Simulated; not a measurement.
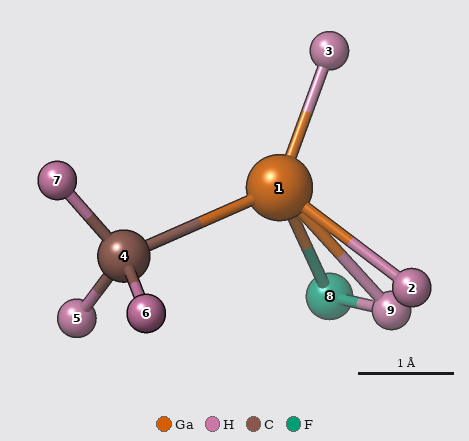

**Figure 1.** The starting structure (ball-and-stick view, seen at a tilt; atoms are numbered from 1 in the order of the input). Sticks mark near contacts. Bond lengths as drawn: C–Ga 1.95 Å, C–H 1.10 Å, F–Ga 2.02 Å, F–H 1.17 Å and Ga–H 1.56 to 1.85 Å.

# Run report: CH₆FGa, molecular dynamics (part 1 of 4)

System: CH₆FGa.
Method: RKS PBE0-D4/def2-SVP.

It belongs to a series of runs on one base structure; here: dynamics from the highest image of the converged band. Figures and captions count atoms from 1; the log counts them from 0 in places.

## The input
```yaml
crystal:
  periodic: [false, false, false]
  atoms:
    - { symbol: Ga, position_ang: [0.046055, -0.224806, -0.138803] }
    - { symbol: H, position_ang: [-0.047915, 0.096779, 1.614925] }
    - { symbol: H, position_ang: [1.509071, 0.025578, -0.612154] }
    - { symbol: C, position_ang: [-1.705194, -0.011265, -0.972964] }
    - { symbol: H, position_ang: [-2.226446, -0.980919, -0.979325] }
    - { symbol: H, position_ang: [-2.317369, 0.697862, -0.395684] }
    - { symbol: H, position_ang: [-1.625872, 0.353821, -2.007009] }
    - { symbol: F, position_ang: [0.046439, -1.929688, 0.942025] }
    - { symbol: H, position_ang: [-0.012069, -0.939263, 1.570589] }
basis:
  gaussian: { orbitals: def2-SVP }
hamiltonian:
  xc: pbe0
  dispersion: d4
md:
  timestep: 0.5
  n_steps: 200
  ensemble: nve
  temperature: 300.0
  initial_velocities: maxwell_boltzmann
  seed: 6866
```

Command:
```bash
dft run input.yaml --threads 2 --pin off --max-ram 3072MiB --backend cpu --events-out ev --progress --plain --runs-dir out
```

## Log
```
Engine: dft, aarch64-unknown-linux-gnu
Functional definition: PBE0
  parameter a = 0.25
  parameter kappa = 0.804
  parameter beta = 0.06672455060314922
  exchange = (1 - a)*pbe_x(kappa = kappa, mu = beta*pi^2/3) + a*exact_x
  correlation = pbe_c(beta = beta)
977 factors; integrals over basis functions are off by at most 3.6e-4 eV
mean field evaluation 1: about -56202.9088 eV, gradient 5.3e1 eV
mean field evaluation 2: about -56198.2946 eV, gradient 7.2e1 eV
mean field evaluation 4: about -56208.5427 eV, gradient 3.2e0 eV
mean field evaluation 8: about -56208.5683 eV, gradient 1.4e-1 eV
mean field -56208.56832648 eV, -2065.6267864620 hartree, gradient 1.9e-5 eV, S^2 0.000000; 0 other end points of the search recorded, 0 dependent functions left out
the calculation of the forces begins
reference -56208.56835580 eV, -2065.6267875395 hartree; 26, 26 occupied and 64, 64 virtual orbitals, 977 factors
md step     0: t =     0.00 fs  T =   300.0 K  F+E_penalty+E_count = -56208.67712622 eV  E_kin = 0.271446 eV  conserved = -56208.40568023 eV  (25 SCF iters)
these checks for a lower state are left out or cut short: starts, cluster_reference, orbital_swaps, neighbouring_geometries, increment
977 factors; integrals over basis functions are off by at most 3.7e-4 eV
mean field evaluation 16: about -56208.5467 eV, gradient 1.1e0 eV
mean field -56208.55488575 eV, -2065.6262925243 hartree, gradient 6.5e-6 eV, S^2 0.000000; 0 other end points of the search recorded, 0 dependent functions left out
the calculation of the forces begins
reference -56208.55491509 eV, -2065.6262936027 hartree; 26, 26 occupied and 64, 64 virtual orbitals, 977 factors
md step     1: t =     0.50 fs  T =   285.7 K  F+E_penalty+E_count = -56208.66370359 eV  E_kin = 0.258531 eV  conserved = -56208.40517241 eV  (28 SCF iters)
[... from here on the SCF iterations and repeated set-up lines of each step are left out, up to the last step ...]
md step     2: t =     1.00 fs  T =   248.4 K  F+E_penalty+E_count = -56208.62917571 eV  E_kin = 0.224726 eV  conserved = -56208.40445009 eV  (28 SCF iters)
md step     3: t =     1.50 fs  T =   199.4 K  F+E_penalty+E_count = -56208.58416139 eV  E_kin = 0.180418 eV  conserved = -56208.40374308 eV  (28 SCF iters)
md step     4: t =     2.00 fs  T =   150.7 K  F+E_penalty+E_count = -56208.53949204 eV  E_kin = 0.136315 eV  conserved = -56208.40317730 eV  (28 SCF iters)
md step     5: t =     2.50 fs  T =   111.9 K  F+E_penalty+E_count = -56208.50405009 eV  E_kin = 0.101244 eV  conserved = -56208.40280614 eV  (29 SCF iters)
md step     6: t =     3.00 fs  T =    89.6 K  F+E_penalty+E_count = -56208.48374893 eV  E_kin = 0.081102 eV  conserved = -56208.40264724 eV  (23 SCF iters)
md step     7: t =     3.50 fs  T =    86.7 K  F+E_penalty+E_count = -56208.48113619 eV  E_kin = 0.078430 eV  conserved = -56208.40270630 eV  (23 SCF iters)
md step     8: t =     4.00 fs  T =   102.0 K  F+E_penalty+E_count = -56208.49526445 eV  E_kin = 0.092279 eV  conserved = -56208.40298515 eV  (24 SCF iters)
md step     9: t =     4.50 fs  T =   130.7 K  F+E_penalty+E_count = -56208.52170829 eV  E_kin = 0.118235 eV  conserved = -56208.40347349 eV  (29 SCF iters)
md step    10: t =     5.00 fs  T =   164.4 K  F+E_penalty+E_count = -56208.55285447 eV  E_kin = 0.148732 eV  conserved = -56208.40412255 eV  (29 SCF iters)
md step    11: t =     5.50 fs  T =   192.4 K  F+E_penalty+E_count = -56208.57885214 eV  E_kin = 0.174046 eV  conserved = -56208.40480597 eV  (29 SCF iters)
md step    12: t =     6.00 fs  T =   203.9 K  F+E_penalty+E_count = -56208.58977938 eV  E_kin = 0.184492 eV  conserved = -56208.40528779 eV  (29 SCF iters)
md step    13: t =     6.50 fs  T =   192.4 K  F+E_penalty+E_count = -56208.57936845 eV  E_kin = 0.174107 eV  conserved = -56208.40526156 eV  (29 SCF iters)
md step    14: t =     7.00 fs  T =   160.2 K  F+E_penalty+E_count = -56208.54949565 eV  E_kin = 0.144961 eV  conserved = -56208.40453450 eV  (29 SCF iters)
md step    15: t =     7.50 fs  T =   120.8 K  F+E_penalty+E_count = -56208.51258066 eV  E_kin = 0.109269 eV  conserved = -56208.40331182 eV  (29 SCF iters)
md step    16: t =     8.00 fs  T =    94.7 K  F+E_penalty+E_count = -56208.48792415 eV  E_kin = 0.085641 eV  conserved = -56208.40228272 eV  (29 SCF iters)
md step    17: t =     8.50 fs  T =    98.5 K  F+E_penalty+E_count = -56208.49126252 eV  E_kin = 0.089083 eV  conserved = -56208.40217912 eV  (29 SCF iters)
md step    18: t =     9.00 fs  T =   133.8 K  F+E_penalty+E_count = -56208.52414242 eV  E_kin = 0.121044 eV  conserved = -56208.40309829 eV  (26 SCF iters)
md step    19: t =     9.50 fs  T =   185.8 K  F+E_penalty+E_count = -56208.57254114 eV  E_kin = 0.168143 eV  conserved = -56208.40439845 eV  (28 SCF iters)
md step    20: t =    10.00 fs  T =   233.0 K  F+E_penalty+E_count = -56208.61614587 eV  E_kin = 0.210836 eV  conserved = -56208.40530972 eV  (28 SCF iters)
md step    21: t =    10.50 fs  T =   259.0 K  F+E_penalty+E_count = -56208.63985998 eV  E_kin = 0.234363 eV  conserved = -56208.40549694 eV  (28 SCF iters)
md step    22: t =    11.00 fs  T =   258.9 K  F+E_penalty+E_count = -56208.63934755 eV  E_kin = 0.234261 eV  conserved = -56208.40508622 eV  (28 SCF iters)
md step    23: t =    11.50 fs  T =   238.0 K  F+E_penalty+E_count = -56208.61970168 eV  E_kin = 0.215312 eV  conserved = -56208.40438953 eV  (28 SCF iters)
md step    24: t =    12.00 fs  T =   207.0 K  F+E_penalty+E_count = -56208.59096470 eV  E_kin = 0.187287 eV  conserved = -56208.40367796 eV  (29 SCF iters)
md step    25: t =    12.50 fs  T =   177.7 K  F+E_penalty+E_count = -56208.56391588 eV  E_kin = 0.160806 eV  conserved = -56208.40311001 eV  (29 SCF iters)
md step    26: t =    13.00 fs  T =   159.9 K  F+E_penalty+E_count = -56208.54743098 eV  E_kin = 0.144682 eV  conserved = -56208.40274856 eV  (29 SCF iters)
md step    27: t =    13.50 fs  T =   159.9 K  F+E_penalty+E_count = -56208.54729200 eV  E_kin = 0.144688 eV  conserved = -56208.40260423 eV  (29 SCF iters)
md step    28: t =    14.00 fs  T =   180.4 K  F+E_penalty+E_count = -56208.56586485 eV  E_kin = 0.163196 eV  conserved = -56208.40266928 eV  (28 SCF iters)
md step    29: t =    14.50 fs  T =   220.2 K  F+E_penalty+E_count = -56208.60214137 eV  E_kin = 0.199205 eV  conserved = -56208.40293613 eV  (28 SCF iters)
md step    30: t =    15.00 fs  T =   274.6 K  F+E_penalty+E_count = -56208.65187659 eV  E_kin = 0.248482 eV  conserved = -56208.40339452 eV  (28 SCF iters)
md step    31: t =    15.50 fs  T =   335.8 K  F+E_penalty+E_count = -56208.70784628 eV  E_kin = 0.303835 eV  conserved = -56208.40401121 eV  (28 SCF iters)
md step    32: t =    16.00 fs  T =   393.3 K  F+E_penalty+E_count = -56208.76053310 eV  E_kin = 0.355838 eV  conserved = -56208.40469474 eV  (28 SCF iters)
md step    33: t =    16.50 fs  T =   436.0 K  F+E_penalty+E_count = -56208.79976354 eV  E_kin = 0.394508 eV  conserved = -56208.40525523 eV  (28 SCF iters, 3 dispersion substeps)
md step    34: t =    17.00 fs  T =   455.7 K  F+E_penalty+E_count = -56208.81777347 eV  E_kin = 0.412360 eV  conserved = -56208.40541384 eV  (28 SCF iters, 3 dispersion substeps)
md step    35: t =    17.50 fs  T =   451.5 K  F+E_penalty+E_count = -56208.81341699 eV  E_kin = 0.408494 eV  conserved = -56208.40492339 eV  (29 SCF iters, 3 dispersion substeps)
md step    36: t =    18.00 fs  T =   432.9 K  F+E_penalty+E_count = -56208.79553435 eV  E_kin = 0.391714 eV  conserved = -56208.40382073 eV  (29 SCF iters, 3 dispersion substeps)
md step    37: t =    18.50 fs  T =   419.1 K  F+E_penalty+E_count = -56208.78181941 eV  E_kin = 0.379201 eV  conserved = -56208.40261840 eV  (26 SCF iters, 3 dispersion substeps)
md step    38: t =    19.00 fs  T =   429.6 K  F+E_penalty+E_count = -56208.79081546 eV  E_kin = 0.388734 eV  conserved = -56208.40208160 eV  (29 SCF iters, 3 dispersion substeps)
md step    39: t =    19.50 fs  T =   473.1 K  F+E_penalty+E_count = -56208.83066118 eV  E_kin = 0.428066 eV  conserved = -56208.40259489 eV  (28 SCF iters, 3 dispersion substeps)
md step    40: t =    20.00 fs  T =   541.3 K  F+E_penalty+E_count = -56208.89356751 eV  E_kin = 0.489782 eV  conserved = -56208.40378557 eV  (28 SCF iters, 3 dispersion substeps)
md step    41: t =    20.50 fs  T =   614.8 K  F+E_penalty+E_count = -56208.96118604 eV  E_kin = 0.556296 eV  conserved = -56208.40489024 eV  (28 SCF iters, 3 dispersion substeps)
md step    42: t =    21.00 fs  T =   674.7 K  F+E_penalty+E_count = -56209.01583534 eV  E_kin = 0.610445 eV  conserved = -56208.40539032 eV  (28 SCF iters, 3 dispersion substeps)
md step    43: t =    21.50 fs  T =   711.0 K  F+E_penalty+E_count = -56209.04858243 eV  E_kin = 0.643341 eV  conserved = -56208.40524180 eV  (28 SCF iters, 3 dispersion substeps)
md step    44: t =    22.00 fs  T =   724.8 K  F+E_penalty+E_count = -56209.06046352 eV  E_kin = 0.655774 eV  conserved = -56208.40468965 eV  (28 SCF iters, 3 dispersion substeps)
md step    45: t =    22.50 fs  T =   724.0 K  F+E_penalty+E_count = -56209.05913568 eV  E_kin = 0.655117 eV  conserved = -56208.40401909 eV  (28 SCF iters, 3 dispersion substeps)
md step    46: t =    23.00 fs  T =   719.6 K  F+E_penalty+E_count = -56209.05455952 eV  E_kin = 0.651123 eV  conserved = -56208.40343651 eV  (28 SCF iters, 3 dispersion substeps)
md step    47: t =    23.50 fs  T =   721.3 K  F+E_penalty+E_count = -56209.05567143 eV  E_kin = 0.652616 eV  conserved = -56208.40305538 eV  (29 SCF iters, 3 dispersion substeps)
md step    48: t =    24.00 fs  T =   735.5 K  F+E_penalty+E_count = -56209.06844058 eV  E_kin = 0.665526 eV  conserved = -56208.40291417 eV  (29 SCF iters, 3 dispersion substeps)
md step    49: t =    24.50 fs  T =   764.9 K  F+E_penalty+E_count = -56209.09513141 eV  E_kin = 0.692137 eV  conserved = -56208.40299472 eV  (28 SCF iters, 3 dispersion substeps)
md step    50: t =    25.00 fs  T =   808.2 K  F+E_penalty+E_count = -56209.13450786 eV  E_kin = 0.731262 eV  conserved = -56208.40324588 eV  (28 SCF iters, 3 dispersion substeps)
md step    51: t =    25.50 fs  T =   860.9 K  F+E_penalty+E_count = -56209.18260474 eV  E_kin = 0.778990 eV  conserved = -56208.40361480 eV  (28 SCF iters, 3 dispersion substeps)
md step    52: t =    26.00 fs  T =   916.8 K  F+E_penalty+E_count = -56209.23359830 eV  E_kin = 0.829534 eV  conserved = -56208.40406383 eV  (28 SCF iters, 3 dispersion substeps)
md step    53: t =    26.50 fs  T =   968.1 K  F+E_penalty+E_count = -56209.28052639 eV  E_kin = 0.875976 eV  conserved = -56208.40455074 eV  (28 SCF iters, 3 dispersion substeps)
md step    54: t =    27.00 fs  T =  1007.0 K  F+E_penalty+E_count = -56209.31612649 eV  E_kin = 0.911145 eV  conserved = -56208.40498169 eV  (28 SCF iters, 3 dispersion substeps)
md step    55: t =    27.50 fs  T =  1027.0 K  F+E_penalty+E_count = -56209.33444186 eV  E_kin = 0.929264 eV  conserved = -56208.40517778 eV  (28 SCF iters, 3 dispersion substeps)
md step    56: t =    28.00 fs  T =  1026.3 K  F+E_penalty+E_count = -56209.33356282 eV  E_kin = 0.928634 eV  conserved = -56208.40492900 eV  (26 SCF iters, 3 dispersion substeps)
md step    57: t =    28.50 fs  T =  1010.6 K  F+E_penalty+E_count = -56209.31856131 eV  E_kin = 0.914387 eV  conserved = -56208.40417382 eV  (29 SCF iters, 3 dispersion substeps)
md step    58: t =    29.00 fs  T =   993.3 K  F+E_penalty+E_count = -56209.30193975 eV  E_kin = 0.898735 eV  conserved = -56208.40320454 eV  (29 SCF iters, 3 dispersion substeps)
md step    59: t =    29.50 fs  T =   990.5 K  F+E_penalty+E_count = -56209.29887545 eV  E_kin = 0.896262 eV  conserved = -56208.40261331 eV  (29 SCF iters, 3 dispersion substeps)
md step    60: t =    30.00 fs  T =  1011.9 K  F+E_penalty+E_count = -56209.31841896 eV  E_kin = 0.915576 eV  conserved = -56208.40284284 eV  (29 SCF iters, 3 dispersion substeps)
md step    61: t =    30.50 fs  T =  1053.7 K  F+E_penalty+E_count = -56209.35713330 eV  E_kin = 0.953382 eV  conserved = -56208.40375120 eV  (28 SCF iters, 3 dispersion substeps)
md step    62: t =    31.00 fs  T =  1101.2 K  F+E_penalty+E_count = -56209.40115340 eV  E_kin = 0.996411 eV  conserved = -56208.40474213 eV  (28 SCF iters, 3 dispersion substeps)
md step    63: t =    31.50 fs  T =  1137.9 K  F+E_penalty+E_count = -56209.43486265 eV  E_kin = 1.029564 eV  conserved = -56208.40529825 eV  (28 SCF iters, 3 dispersion substeps)
md step    64: t =    32.00 fs  T =  1153.2 K  F+E_penalty+E_count = -56209.44872288 eV  E_kin = 1.043421 eV  conserved = -56208.40530233 eV  (28 SCF iters, 3 dispersion substeps)
md step    65: t =    32.50 fs  T =  1145.6 K  F+E_penalty+E_count = -56209.44149233 eV  E_kin = 1.036557 eV  conserved = -56208.40493525 eV  (28 SCF iters, 3 dispersion substeps)
md step    66: t =    33.00 fs  T =  1120.1 K  F+E_penalty+E_count = -56209.41790087 eV  E_kin = 1.013462 eV  conserved = -56208.40443871 eV  (28 SCF iters, 3 dispersion substeps)
md step    67: t =    33.50 fs  T =  1084.4 K  F+E_penalty+E_count = -56209.38512222 eV  E_kin = 0.981147 eV  conserved = -56208.40397568 eV  (28 SCF iters, 3 dispersion substeps)
md step    68: t =    34.00 fs  T =  1046.1 K  F+E_penalty+E_count = -56209.35018240 eV  E_kin = 0.946563 eV  conserved = -56208.40361926 eV  (29 SCF iters, 3 dispersion substeps)
md step    69: t =    34.50 fs  T =  1011.6 K  F+E_penalty+E_count = -56209.31866824 eV  E_kin = 0.915281 eV  conserved = -56208.40338766 eV  (29 SCF iters, 3 dispersion substeps)
md step    70: t =    35.00 fs  T =   984.7 K  F+E_penalty+E_count = -56209.29428644 eV  E_kin = 0.891004 eV  conserved = -56208.40328208 eV  (29 SCF iters, 3 dispersion substeps)
md step    71: t =    35.50 fs  T =   967.5 K  F+E_penalty+E_count = -56209.27873762 eV  E_kin = 0.875429 eV  conserved = -56208.40330833 eV  (29 SCF iters, 3 dispersion substeps)
md step    72: t =    36.00 fs  T =   959.4 K  F+E_penalty+E_count = -56209.27159320 eV  E_kin = 0.868115 eV  conserved = -56208.40347807 eV  (29 SCF iters, 3 dispersion substeps)
md step    73: t =    36.50 fs  T =   957.5 K  F+E_penalty+E_count = -56209.27015596 eV  E_kin = 0.866364 eV  conserved = -56208.40379213 eV  (29 SCF iters, 3 dispersion substeps)
md step    74: t =    37.00 fs  T =   956.4 K  F+E_penalty+E_count = -56209.26954643 eV  E_kin = 0.865332 eV  conserved = -56208.40421490 eV  (28 SCF iters, 3 dispersion substeps)
md step    75: t =    37.50 fs  T =   949.1 K  F+E_penalty+E_count = -56209.26339044 eV  E_kin = 0.858738 eV  conserved = -56208.40465209 eV  (25 SCF iters, 3 dispersion substeps)
md step    76: t =    38.00 fs  T =   928.9 K  F+E_penalty+E_count = -56209.24541496 eV  E_kin = 0.840471 eV  conserved = -56208.40494372 eV  (28 SCF iters, 3 dispersion substeps)
md step    77: t =    38.50 fs  T =   892.0 K  F+E_penalty+E_count = -56209.21195841 eV  E_kin = 0.807056 eV  conserved = -56208.40490247 eV  (28 SCF iters, 3 dispersion substeps)
md step    78: t =    39.00 fs  T =   840.3 K  F+E_penalty+E_count = -56209.16474388 eV  E_kin = 0.760333 eV  conserved = -56208.40441042 eV  (28 SCF iters, 3 dispersion substeps)
md step    79: t =    39.50 fs  T =   783.3 K  F+E_penalty+E_count = -56209.11234939 eV  E_kin = 0.708777 eV  conserved = -56208.40357283 eV  (28 SCF iters, 3 dispersion substeps)
md step    80: t =    40.00 fs  T =   735.4 K  F+E_penalty+E_count = -56209.06821956 eV  E_kin = 0.665428 eV  conserved = -56208.40279140 eV  (28 SCF iters, 3 dispersion substeps)
md step    81: t =    40.50 fs  T =   709.4 K  F+E_penalty+E_count = -56209.04446077 eV  E_kin = 0.641898 eV  conserved = -56208.40256255 eV  (28 SCF iters, 3 dispersion substeps)
md step    82: t =    41.00 fs  T =   709.0 K  F+E_penalty+E_count = -56209.04457344 eV  E_kin = 0.641513 eV  conserved = -56208.40306045 eV  (28 SCF iters, 3 dispersion substeps)
md step    83: t =    41.50 fs  T =   726.2 K  F+E_penalty+E_count = -56209.06102314 eV  E_kin = 0.657083 eV  conserved = -56208.40393979 eV  (28 SCF iters, 3 dispersion substeps)
md step    84: t =    42.00 fs  T =   746.7 K  F+E_penalty+E_count = -56209.08027398 eV  E_kin = 0.675636 eV  conserved = -56208.40463815 eV  (27 SCF iters, 3 dispersion substeps)
md step    85: t =    42.50 fs  T =   758.4 K  F+E_penalty+E_count = -56209.09107868 eV  E_kin = 0.686253 eV  conserved = -56208.40482563 eV  (27 SCF iters, 3 dispersion substeps)
md step    86: t =    43.00 fs  T =   757.1 K  F+E_penalty+E_count = -56209.08961264 eV  E_kin = 0.685059 eV  conserved = -56208.40455363 eV  (27 SCF iters, 3 dispersion substeps)
md step    87: t =    43.50 fs  T =   746.0 K  F+E_penalty+E_count = -56209.07907429 eV  E_kin = 0.674989 eV  conserved = -56208.40408515 eV  (28 SCF iters, 3 dispersion substeps)
md step    88: t =    44.00 fs  T =   732.0 K  F+E_penalty+E_count = -56209.06596549 eV  E_kin = 0.662300 eV  conserved = -56208.40366574 eV  (28 SCF iters, 3 dispersion substeps)
md step    89: t =    44.50 fs  T =   721.7 K  F+E_penalty+E_count = -56209.05640817 eV  E_kin = 0.653006 eV  conserved = -56208.40340264 eV  (29 SCF iters, 3 dispersion substeps)
md step    90: t =    45.00 fs  T =   719.6 K  F+E_penalty+E_count = -56209.05439257 eV  E_kin = 0.651117 eV  conserved = -56208.40327513 eV  (28 SCF iters, 3 dispersion substeps)
md step    91: t =    45.50 fs  T =   728.0 K  F+E_penalty+E_count = -56209.06192017 eV  E_kin = 0.658703 eV  conserved = -56208.40321756 eV  (28 SCF iters, 3 dispersion substeps)
md step    92: t =    46.00 fs  T =   747.8 K  F+E_penalty+E_count = -56209.07986469 eV  E_kin = 0.676662 eV  conserved = -56208.40320252 eV  (28 SCF iters, 3 dispersion substeps)
md step    93: t =    46.50 fs  T =   779.2 K  F+E_penalty+E_count = -56209.10832425 eV  E_kin = 0.705052 eV  conserved = -56208.40327210 eV  (25 SCF iters, 3 dispersion substeps)
md step    94: t =    47.00 fs  T =   820.6 K  F+E_penalty+E_count = -56209.14602404 eV  E_kin = 0.742529 eV  conserved = -56208.40349478 eV  (28 SCF iters, 3 dispersion substeps)
md step    95: t =    47.50 fs  T =   868.1 K  F+E_penalty+E_count = -56209.18936315 eV  E_kin = 0.785468 eV  conserved = -56208.40389531 eV  (29 SCF iters, 3 dispersion substeps)
md step    96: t =    48.00 fs  T =   914.8 K  F+E_penalty+E_count = -56209.23215834 eV  E_kin = 0.827752 eV  conserved = -56208.40440595 eV  (28 SCF iters, 3 dispersion substeps)
md step    97: t =    48.50 fs  T =   952.6 K  F+E_penalty+E_count = -56209.26679946 eV  E_kin = 0.861933 eV  conserved = -56208.40486680 eV  (28 SCF iters, 3 dispersion substeps)
md step    98: t =    49.00 fs  T =   974.5 K  F+E_penalty+E_count = -56209.28678510 eV  E_kin = 0.881720 eV  conserved = -56208.40506526 eV  (29 SCF iters, 3 dispersion substeps)
md step    99: t =    49.50 fs  T =   978.2 K  F+E_penalty+E_count = -56209.28993702 eV  E_kin = 0.885110 eV  conserved = -56208.40482692 eV  (29 SCF iters, 3 dispersion substeps)
md step   100: t =    50.00 fs  T =   968.9 K  F+E_penalty+E_count = -56209.28083636 eV  E_kin = 0.876675 eV  conserved = -56208.40416117 eV  (29 SCF iters, 3 dispersion substeps)
md step   101: t =    50.50 fs  T =   958.1 K  F+E_penalty+E_count = -56209.27030494 eV  E_kin = 0.866922 eV  conserved = -56208.40338309 eV  (29 SCF iters, 3 dispersion substeps)
```

The PBE0-D4/def2-SVP dynamics run behind this (9 atoms in its input) took 4.9 min of wall time on 2 threads of Arm Neoverse V2, with a peak memory of 0.18 GiB. The host was shared, and the program was a development build.
